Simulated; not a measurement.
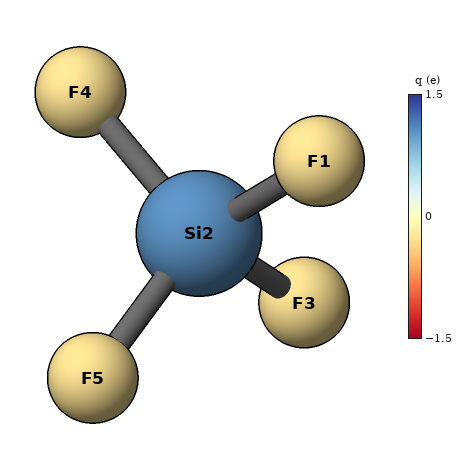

Atoms are coloured by their Mulliken charges. The geometry was computed by an optimisation with PBE0-D4/def2-TZVP. No frequency run is at hand to confirm it as a minimum. Properties computed with RKS PBE0-D4/def2-TZVP.

List the Mulliken charges.

```
atom  value (e)
  F1      −0.26
 Si2       1.04
  F3      −0.26
  F4      −0.26
  F5      −0.26
```

Mulliken values depend strongly on the basis set and can even reverse the polarity of a bond.

The PBE0-D4/def2-TZVP relaxation behind this (5 atoms in its input) took 8 s (wall time) on 4 threads (processor not recorded). The program was a development build.
